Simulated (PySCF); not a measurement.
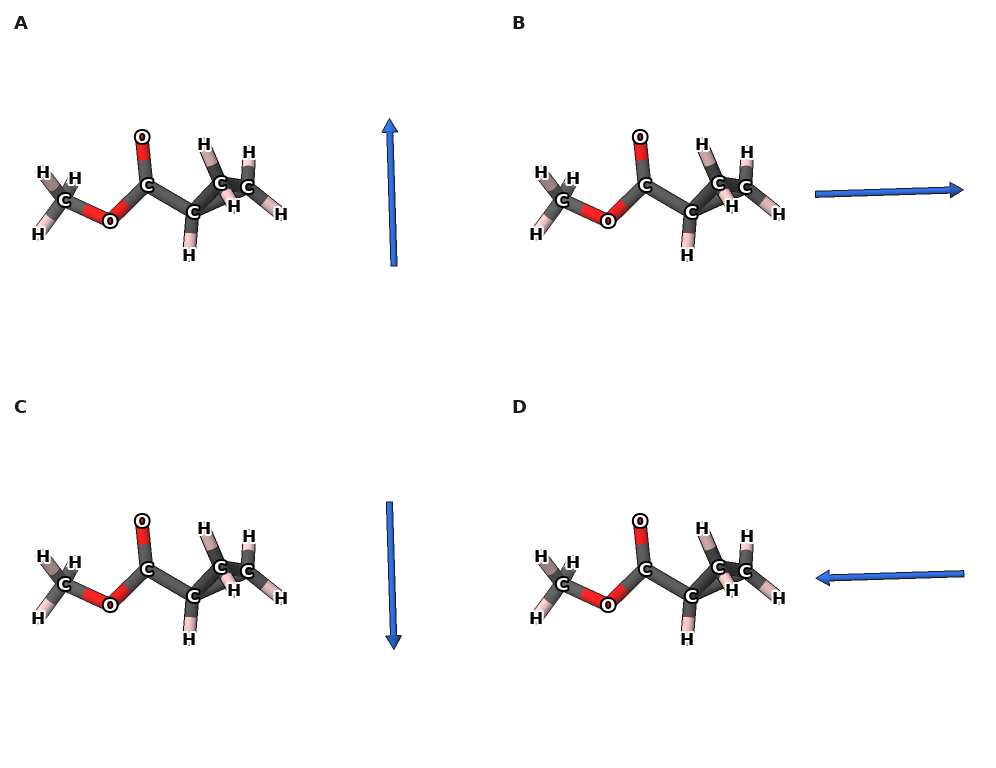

The same molecule four times, each with an arrow. The computed structure is the end point of a GFN2-xTB optimisation. No frequency run is at hand to confirm it as a minimum. Method: ωB97X-D/def2-SVPD, gas phase (PySCF 2.14.0).

**Which arrow points along the dipole moment, from the negative to the positive end?**

C. The dipole moment is 1.73 D.

The TDDFT wB97X-D/def2-SVPD run behind this (15 atoms in its input) needed 38 s of wall time on one thread of Arm Neoverse V2, with a peak memory of 0.86 GiB. The host was shared, so the time is rough.
